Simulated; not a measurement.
# Vibrational modes of TiTe₂

A single layer of TiTe₂ with a hexagonal cell, 3.5 Å from its lowest to its highest nuclei, a = 3.754 Å in the plane. Drawn is one of the zone-centre modes. The arrows give direction and relative size of each atom's displacement. Modes computed with PBE by linear response (a plane-wave cutoff of 420 eV and 12 × 12 × 1 k-points).

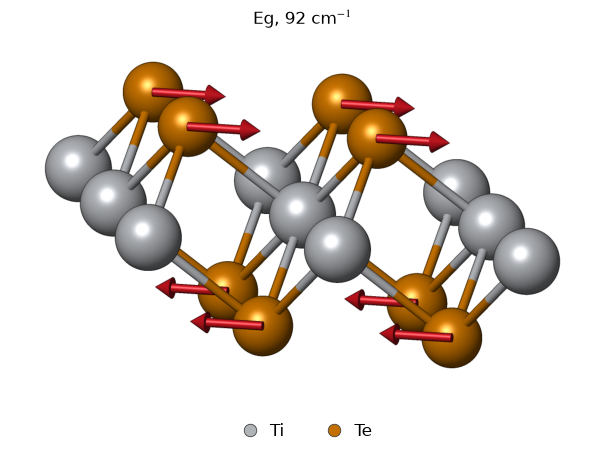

The Eg mode at 92 cm⁻¹ is twofold, so the motion can also point elsewhere; in it the Ti atom stays at rest and the Te atoms move.

The run (DFPT phonons, PBE, TiTe2, 3 atoms, k-mesh 12×12×1, cutoff 420 eV) took 21 s on 8 threads of AMD EPYC 9B45 (Zen 5), shared host.
